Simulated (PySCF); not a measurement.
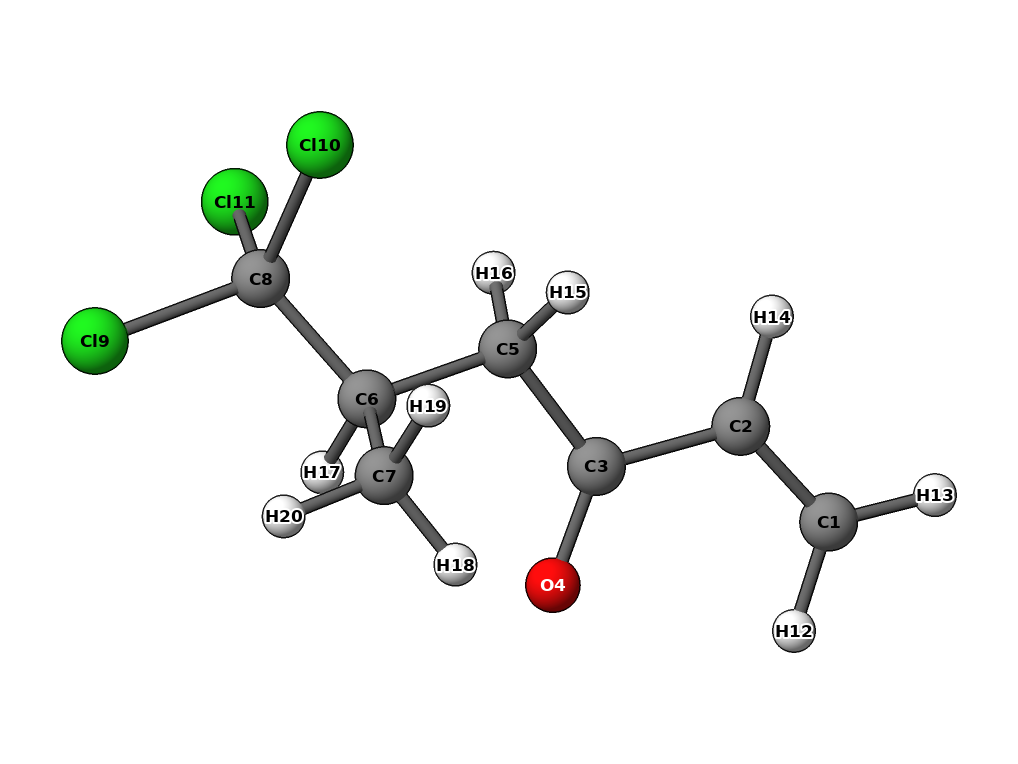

The questions are on ESP-fitted charges. Computed geometry: PBE0-D3(BJ)/def2-SVP optimisation. No frequency run is at hand to confirm it as a minimum. Method: PBE0/pcSseg-1 in chloroform (IEF-PCM) (PySCF 2.14.0).

Give the ESP-fitted charges atom by atom.

```csv
atom,value (e)
C1,−0.25
C2,−0.43
C3,0.86
O4,−0.56
C5,−0.72
C6,0.37
C7,−0.55
C8,−0.65
Cl9,0.09
Cl10,0.10
Cl11,0.08
H12,0.17
H13,0.19
H14,0.21
H15,0.22
H16,0.21
H17,0.13
H18,0.17
H19,0.18
H20,0.17
```

Cost: the PBE0/pcSseg-1 NMR shielding run behind this (20 atoms in its input) took 2.8 min of wall time on one thread (processor not recorded).
